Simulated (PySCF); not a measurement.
# C₂H₆Cl₃NSi (SiCl3(NHEt)): what the fields show

```xyz
13

Si    0.3097    1.4778    1.1656
Cl    0.2162    1.6508    3.2018
Cl    2.2863    1.5307    0.5941
Cl   -0.5670    3.0979    0.2690
N    -0.4962    0.0557    0.7310
C    -0.7048   -0.3977   -0.6328
C     0.3099   -1.4289   -1.0966
H    -0.6399   -0.6414    1.4539
H    -1.7301   -0.7950   -0.7301
H    -0.6717    0.4863   -1.2910
H     1.3297   -1.0183   -1.0477
H     0.1102   -1.7411   -2.1331
H     0.2783   -2.3288   -0.4620
```

Geometry: PBE0-D3(BJ)/def2-SVP.

All numbers below come from PBE0/pcSseg-1, SCF density, gas phase, non-relativistic (PySCF 2.14.0).

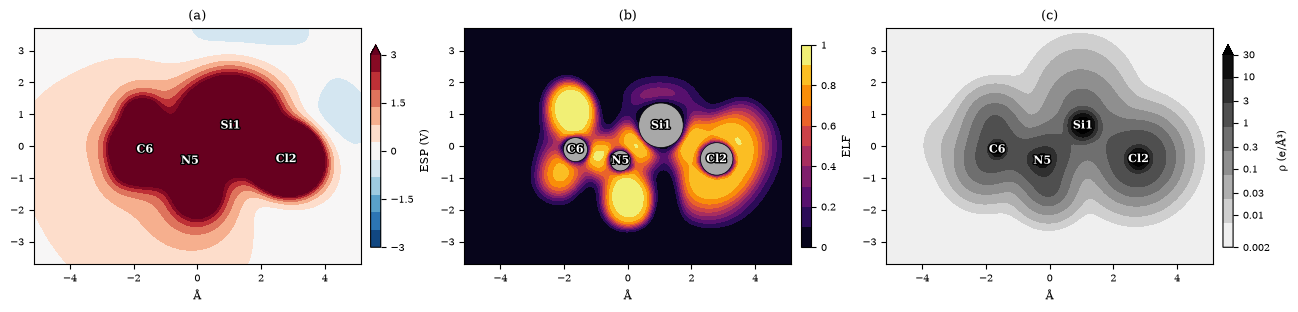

Figure 1. (a) electrostatic potential; (b) electron localisation function; (c) total electron density on the plane of atoms Si1, N5 and C6. Grey discs cover the atomic cores in the ELF map.

### Describe what can be read from this map.

The section cuts through Si, Cl, N and C sites. C–N (1.45 Å): the density is about 1.9 e/Å³ at the midpoint; the ELF peaks at about 0.90 between the atoms; localised, covalent bonding. Si–N (1.69 Å): ρ is about 1.2 e/Å³ halfway; the ELF peaks at about 0.90 between the atoms: a shared but strongly polarised pair. Si–Cl (2.05 Å): ρ at the midpoint is about 0.94 e/Å³; the ELF peaks at about 0.90 between the atoms; a shared but strongly polarised pair. The ELF also peaks beside Cl2, away from the bonds: lone-pair regions. In this plane, outside the dense part of the molecule, the potential is most negative (−0.4 V) near Cl4, which lies off the plane.

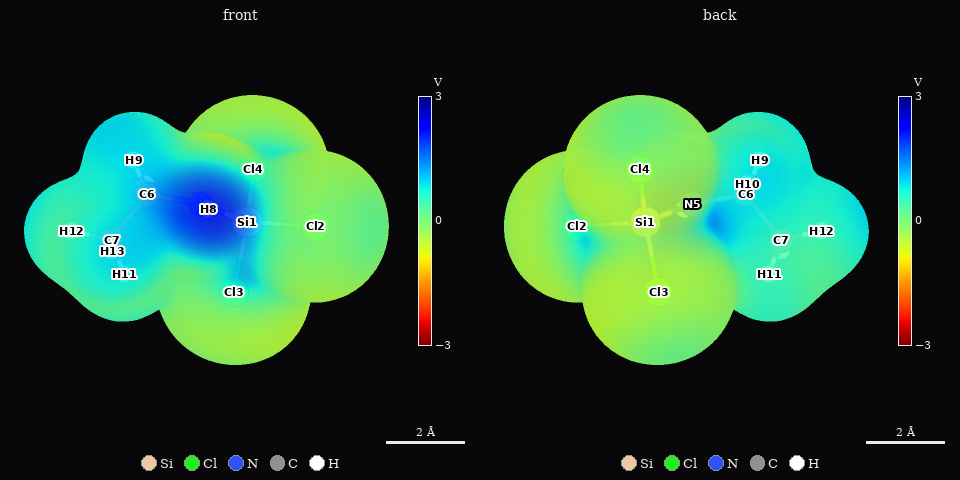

Figure 2. The molecular electrostatic potential painted on the density surface at 0.002 e/bohr³, seen from the front and from behind; red is negative and blue positive.

### Which sites attract a positive test charge, and which a negative one?

A positive charge is drawn to the negative regions and a negative charge to the positive ones. The most negative region (about −0.5 V) lies over Cl3, Cl4 and N5, the most positive (about +2.1 V) over H8. Cl2 shows a σ-hole: about +0.2 V at the tip opposite its bond, against about −0.2 V on its flanks. Cl4 shows a σ-hole: about +0.2 V at the tip opposite its bond, against about −0.3 V on its flanks.

### What dipole moment does the calculation give?

Its dipole moment is 3.03 D.

The PBE0/pcSseg-1 NMR shielding run behind this (13 atoms in its input) took 89 s of wall time on one thread of AMD EPYC, with a peak memory of 1 GiB. The host was shared with other jobs, which can slow a run.
